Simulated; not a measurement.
GeH2SF4: several calculations on one system

**1. Relaxation**

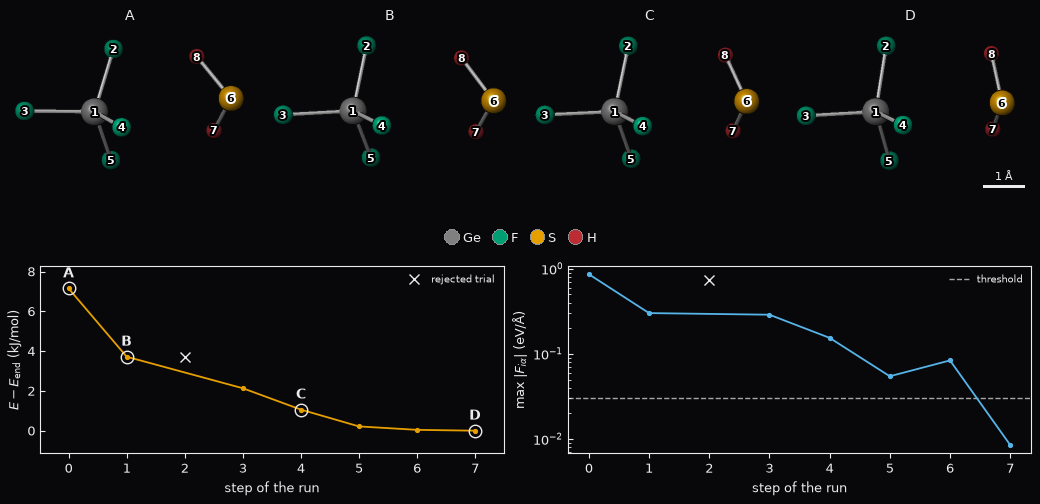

Frames of a relaxation of GeH2SF4, marked on the history of the run. The picture is a ball-and-stick view, seen at a tilt.

The run was meant to prepare an end point of a later path (reaction) calculation, from a guessed geometry; whether the relaxed structure still is that end point isn't judged here.

Method: RKS BLYP-D4/def2-SVP.

The input:
```yaml
crystal:
  periodic: [false, false, false]
  atoms:
    - { symbol: Ge, position_ang: [0.201909, 0.077221, -0.109941] }
    - { symbol: F, position_ang: [0.082819, -0.021902, 1.593585] }
    - { symbol: F, position_ang: [1.879517, -0.093796, -0.508397] }
    - { symbol: F, position_ang: [-0.336286, 1.594073, -0.733361] }
    - { symbol: F, position_ang: [-0.644403, -1.258749, -0.822265] }
    - { symbol: S, position_ang: [-3.020401, 0.125365, 1.115806] }
    - { symbol: H, position_ang: [-2.954983, -1.117521, 0.554901] }
    - { symbol: H, position_ang: [-1.999171, -0.177491, 2.003672] }
basis:
  gaussian: { orbitals: def2-SVP }
hamiltonian:
  xc: blyp
  dispersion: d4
relax:
  f_tol: 0.03
  max_steps: 50
```

Command:
```bash
dft run input.yaml --threads 4 --pin off --max-ram 5120MiB --backend cpu --events-out ev --progress --plain --runs-dir out
```

Describe the path.

Over 6 accepted moves (7 points after the start) the energy falls by 7.15 kJ/mol. The largest force component goes from 0.86 to 0.0085 eV/Å. The line search rejected the trial step at point 2 of the run, counted from 0. The largest move after the best rigid fit is that of H8, 0.37 Å. By element the largest moves are H 0.37 Å, S 0.27 Å, F 0.20 Å, Ge 0.04 Å. Near-neighbour distances that change, for instance: Ge1–S6 3.448 → 3.170 Å, Ge1–F2 1.711 → 1.737 Å, S6–H8 1.387 → 1.363 Å. Bond angles that change, for instance: F2–Ge1–F5 109.3° → 113.2°, F3–Ge1–F5 107.6° → 104.1°, F3–Ge1–F4 107.8° → 104.6°. Cost: 10 s on 4 threads of Intel(R) Xeon(R) Platinum 8375C CPU @ 2.90GHz (Ice Lake) (shared host), peak memory 0.2 GiB. From step 0 to 1: F2 moves most (0.19 Å), energy −3.43 kJ/mol. From step 1 to 4: S6 moves most (0.19 Å), energy −2.66 kJ/mol. From step 4 to 7: H8 moves most (0.16 Å), energy −1.06 kJ/mol.

```csv
step,"E − E(0), kJ/mol","largest force component, eV/Å",note
0,0.00,0.8613,
1,-3.43,0.3013,
2,-3.42,0.7436,rejected
3,-5.02,0.2883,
4,-6.09,0.1542,
5,-6.93,0.0546,
6,-7.10,0.0838,
7,-7.15,0.0085,
```

**2. Relaxation**

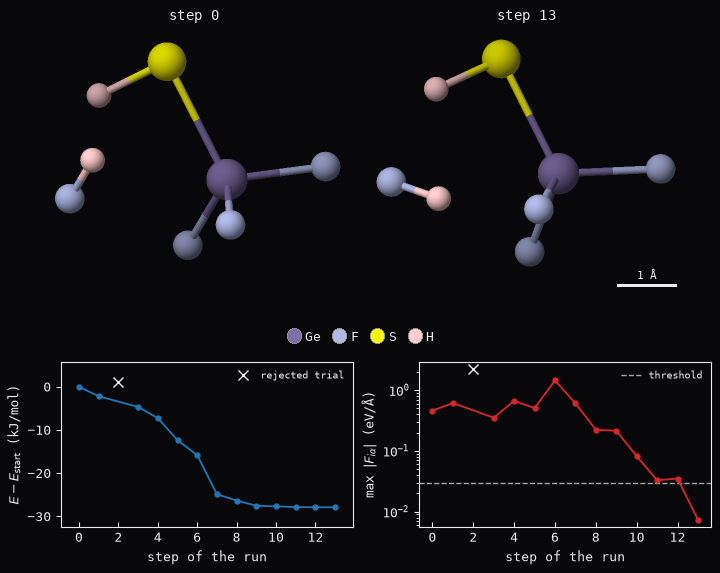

First and last geometry of a relaxation of GeH2SF4, with the history of the run. Style: ball-and-stick. Shown from a free direction.

The run was meant to prepare an end point of a later path (reaction) calculation, from a guessed geometry; whether the relaxed structure still is that end point isn't judged here.

These are results of RKS BLYP-D4/def2-SVP, not measurements.

Input
```yaml
crystal:
  periodic: [false, false, false]
  atoms:
    - { symbol: Ge, position_ang: [-0.56807, 0.205575, -0.469157] }
    - { symbol: F, position_ang: [-0.493872, -1.148725, 2.073897] }
    - { symbol: F, position_ang: [0.836155, 0.705871, 0.435825] }
    - { symbol: F, position_ang: [-0.52106, 1.189646, -1.903694] }
    - { symbol: F, position_ang: [-0.352075, -1.437909, -0.986398] }
    - { symbol: S, position_ang: [-2.489774, 0.588121, 0.62431] }
    - { symbol: H, position_ang: [-2.523733, -0.716819, 1.026002] }
    - { symbol: H, position_ang: [-0.678571, -0.25856, 2.293215] }
basis:
  gaussian: { orbitals: def2-SVP }
hamiltonian:
  xc: blyp
  dispersion: d4
relax:
  f_tol: 0.03
  max_steps: 50
```

Launched with:
```bash
dft run input.yaml --threads 4 --pin off --max-ram 5120MiB --backend cpu --events-out ev --progress --plain --runs-dir out
```

Q: What do the curves and the structures tell?

A: It converged. The largest move after the best rigid fit is that of H8, 0.69 Å. Largest moves by element: H 0.69 Å, S 0.55 Å, F 0.49 Å, Ge 0.19 Å. Among the contacts that change: Ge1–S6 2.244 → 2.199 Å, Ge1–F3 1.744 → 1.781 Å, F2–H8 0.935 → 0.954 Å, S6–H7 1.366 → 1.376 Å. Among the angles between lasting bonds that change: F3–Ge1–F5 109.0° → 103.0°, F4–Ge1–S6 109.2° → 112.9°, F5–Ge1–S6 114.4° → 117.4°. Among other motions, groups turn about Ge1–S6 by about 55°. The energy falls by 27.9 kJ/mol in 12 accepted moves (13 points after the start). Largest force component: 0.46 eV/Å at the start, 0.0073 eV/Å at the end. The line search rejected the trial step at point 2 of the run, counted from 0.

Limits of the set-up: the start holds two separate molecules, 2.3 Å apart at their closest, whose relative position is a soft coordinate.

**3. Path**

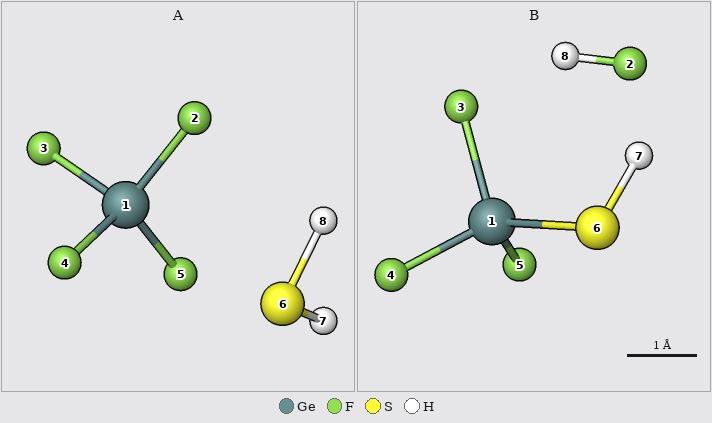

The two relaxed end points of a path for GeH$_{2}$SF$_{4}$, made up at the start of GeF4 and H₂S. The picture is a ball-and-stick view, seen from a free direction.

All numbers below come from an electronic-structure code, RKS BLYP-D4/def2-SVP.

Set-up: 7 movable images; climbing image; force threshold 0.03 eV/Å; iteration limit 60.

Start:
```xyz
8

Ge    0.1710    0.0654   -0.0968
F     0.2710   -0.0568    1.6330
F     1.8181   -0.0602   -0.6261
F    -0.3568    1.6083   -0.6743
F    -0.6163   -1.2947   -0.8349
S    -2.8239    0.1645    0.9361
H    -2.9223   -1.1502    0.5890
H    -2.3318   -0.1492    2.1681
```

End:
```xyz
8

Ge   -0.6809    0.2247   -0.5295
F    -0.8338   -1.1893    2.2591
F     0.4658    0.4809    0.8096
F    -0.2723    1.4193   -1.7219
F    -0.1773   -1.3033   -1.1884
S    -2.7595    0.3904    0.1703
H    -2.3769   -0.3331    1.2766
H    -0.1561   -0.5624    2.0182
```

**What barrier does the band find between them, and by what path?**

The energy climbs by 19.1 kcal/mol to image 3 and then falls by 21.4 kcal/mol, so the end point sits at −2.3 kcal/mol. Breaking: Ge1–F2 (1.74 → 1.97 at the top → 3.13 Å), S6–H8 (1.36 → 1.55 at the top → 3.33 Å). Forming: F2–H8 (2.66 → 1.31 at the top → 0.95 Å), Ge1–S6 (3.17 → 2.48 at the top → 2.20 Å). The band converged in 23 iterations. The largest component of the band force went from 200 to 0.028 eV/Å. The climbing image converged on the top of the path. Its vibrational analysis gives one imaginary mode (601i cm⁻¹), as a transition state must have.

Energies of the converged images:

```
image  path (Å)  E (kcal/mol)
    0      0.00           0.0
    1      0.94           2.8
    2      1.87           9.0
    3      2.82          19.1
    4      3.48           7.1
    5      4.14           4.5
    6      4.81           3.9
    7      5.47           0.3
    8      6.14          -2.3
```

The geometry at the top of the path:

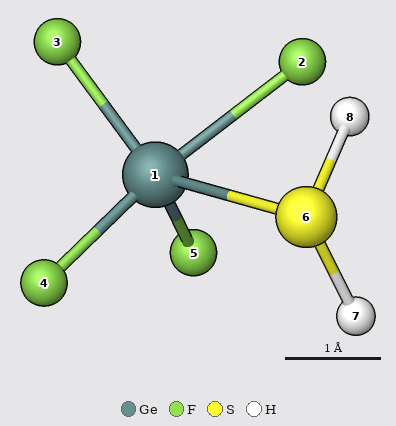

Limits of the set-up: the start holds two separate molecules, 2.7 Å apart at their closest, whose relative position is a soft coordinate.
